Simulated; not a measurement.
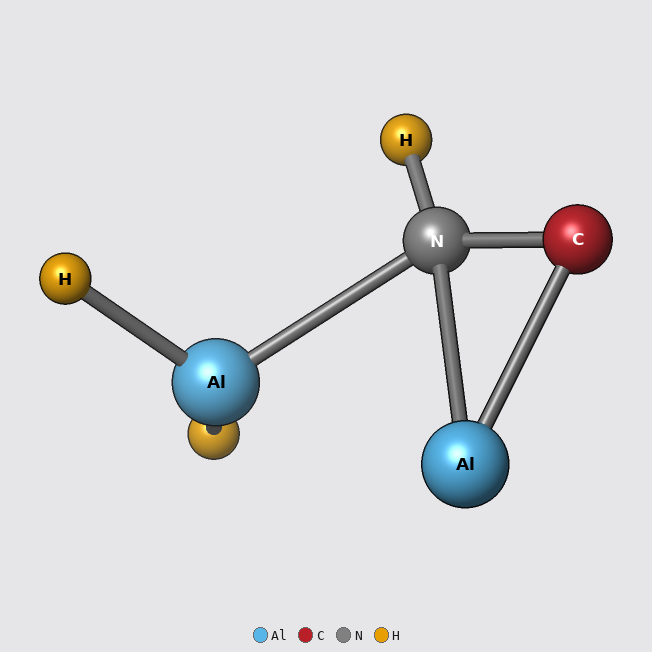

The geometry was computed by an optimisation with PBE0-D4/def2-TZVP. No frequency run is at hand to confirm it as a minimum. Properties computed with RKS PBE0-D4/def2-TZVP.

Predict the main results.

The species is CH₃Al₂N.
- dipole moment: 1.13 D
- dispersion correction: −12.6 kJ/mol

Cost: the PBE0-D4/def2-TZVP run behind this (7 atoms in its input) took 30 s of wall time on 2 threads of Arm Neoverse V1. The host was shared, so the time is rough. The program was a development build.
